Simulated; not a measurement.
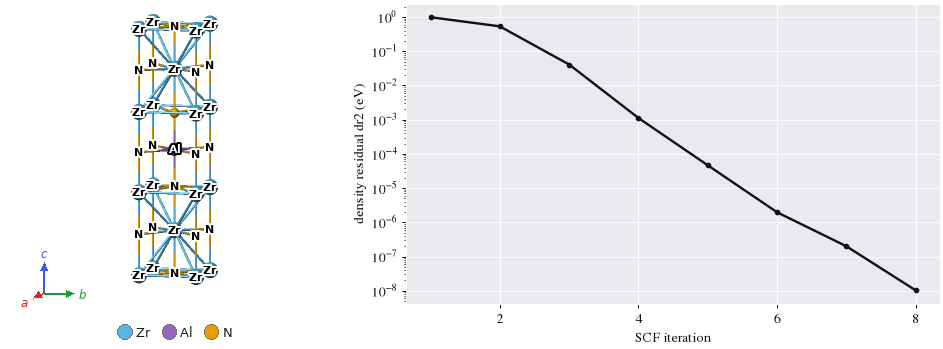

Beside the plot: the structure in its conventional cell.

The plot shows the SCF iterations of a calculation: density residual dr2. The starting density is a sum of atomic densities corrected by a trained network.

Zr5AlN6 (12 atoms in the cell), run with an electronic-structure code.

```
crystal:
  lattice:
    - [3.2129147166, 0.0, 0.0]
    - [0.0, 3.2129147166, 0.0]
    - [0.0, 0.0, 13.5703995246]
  atoms:
    - { symbol: Zr, position: [0.0, 0.0, 0.663014693] }
    - { symbol: Zr, position: [0.5, 0.5, 0.8277293391] }
    - { symbol: Zr, position: [0.0, 0.0, 0.0] }
    - { symbol: Zr, position: [0.5, 0.5, 0.1722706609] }
    - { symbol: Zr, position: [0.0, 0.0, 0.336985307] }
    - { symbol: Al, position: [0.5, 0.5, 0.5] }
    - { symbol: "N", position: [0.0, 0.0, 0.8331425029] }
    - { symbol: "N", position: [0.5, 0.5, 0.0] }
    - { symbol: "N", position: [0.0, 0.0, 0.1668574971] }
    - { symbol: "N", position: [0.5, 0.5, 0.3514219861] }
    - { symbol: "N", position: [0.0, 0.0, 0.5] }
    - { symbol: "N", position: [0.5, 0.5, 0.6485780139] }
basis:
  ecutwfc: 420
kpoints:
  mp_grid: { grid: [12, 12, 4] }
hamiltonian:
  xc: pbe
scf:
  occupations: { method: gaussian, width: 2.0 }
  max_iter: 80
output:
  forces: true
  eigenvalues: true
  stress: true
```

Run as:
```bash
dft run input.yaml --threads 1 --pin off --max-ram 2560MiB --backend cpu --events-out ev --progress --plain --runs-dir out
```

Q: Did the calculation converge?

A: It converged, after 8 iterations. The residual falls at every step. From the first spectrum the program read the system as a metal and chose the Kerker preconditioner.

Q: Is anything amiss with this input?

A: The input holds a fault (a smearing of electronvolts). The SCF closed all the same, which doesn't make the results meaningful for the real system.

Run time: the run behind this (12 atoms in its input) took 89 s (wall time) on one thread of Intel Xeon at 2.5 GHz (Skylake/Cascade Lake), with a peak memory of 0.83 GiB. The host was shared, so the time is rough. The program was a development build.
